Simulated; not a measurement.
# States layer by layer in four layers of 1T-PbCl₂

The density of states of four layers of 1T-PbCl₂, projected onto the atoms of each layer (PBE-D3(BJ), 18 × 18 k-points in the plane). Symbols along the top name the layers, the dashed line is the valence edge. The brightest or darkest 1 % of values share one colour.

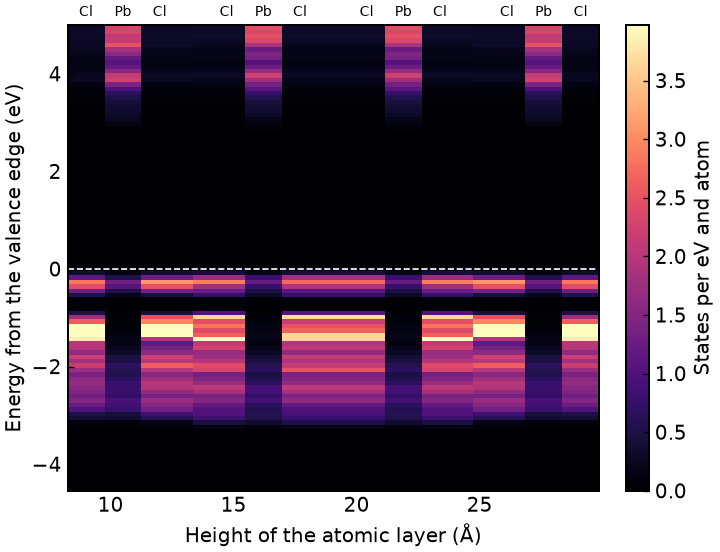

On this mesh of k-points the gap is 2.81 eV, and no layer has states in it. In the top 1 eV of the valence band the Cl layers at 14.7, 17.7, 20.4 and 23.4 Å have the most states per atom (1.16 per eV), in the lowest 1 eV of the conduction band the Pb layers at 10.5, 16.2, 21.9 and 27.6 Å (0.47). Only some of the empty bands were computed, so the map stops below the last of them and may lack states near its top. Spin–orbit coupling is left out. Whether such a sheet can be made isn't tested here.

Cost of the run (SCF, bands and DOS, PBE-D3(BJ), PbCl2, 12 atoms, k-mesh 18×18×1, cutoff 420 eV): 60 s of wall time on 4 threads of Intel Xeon Platinum 8375C at 2.90GHz (Ice Lake), shared host.
